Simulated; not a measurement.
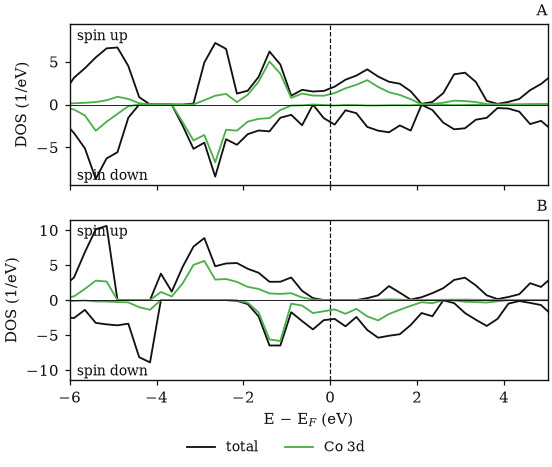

Spin-resolved densities of states of FeCo₂SiS₄, space group I-42m, 8 atoms in the cell, in two magnetic states on the same cell (spin down negative; each from its own Fermi level). Level of theory: DFT with r2SCAN, PAW plane waves, spin-polarised, 5×5×5 k mesh, 500 eV cutoff.

Which panel is which state: ferrimagnetic and ferromagnetic?

A is ferrimagnetic (net moment 1.0 μB, local moments 7.3 μB in all, metal); B is ferromagnetic (net moment 8.0 μB, local moments 8.2 μB in all, half-metal). Unequal spin channels mark a net moment; equal ones mean that moments cancel or are absent.

Which of these states is lowest in energy?

The two lowest lie within 1 meV an atom, the ferromagnetic one lower, which is too close to call at this level.

The structure was built from a prototype or by substitution, so it need not be a known phase.

Of two timed runs behind this (inputs of 8 atoms), the shorter took 3.1 min of wall time and the longer 4.2 min, on one thread (processor not recorded). The program was a development build.
